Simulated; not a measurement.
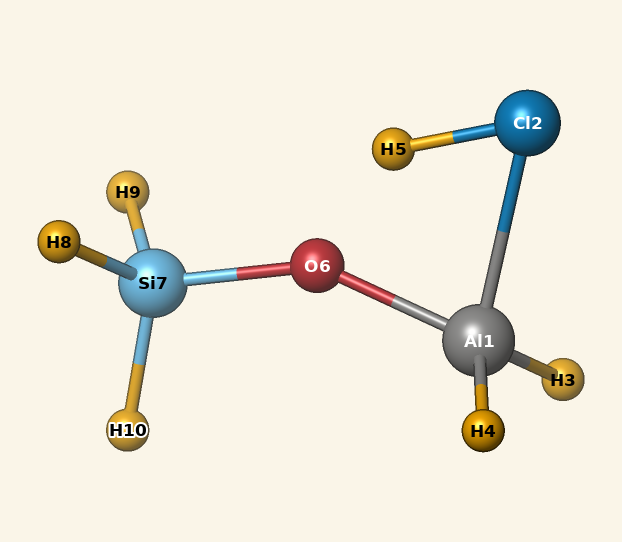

Figure made from data computed with an electronic-structure code.

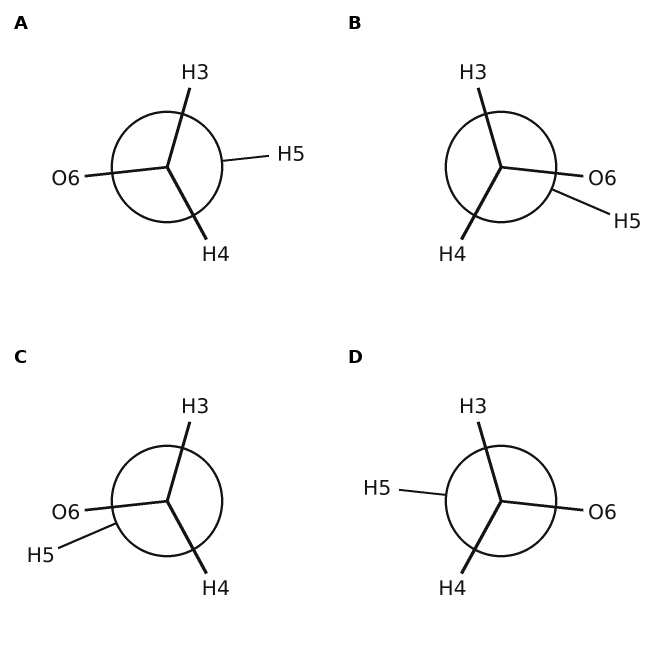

Depth is shown by fading: the farther an atom, the more it takes the colour of the background. Bonds that would overlap in a projection are set slightly apart. Geometry: start.

Which Newman projection shows the view along Al1–Cl2, with Al1 in front?

Answer. B. The torsion angle O6–Al1–Cl2–H5 is 0°, synperiplanar (eclipsed).

Cost: the PBE0-D4/def2-SVP run behind this (10 atoms in its input) took 4.6 min on 4 threads of Intel Xeon at 2.5 GHz. The host was shared, and the program was a development build.
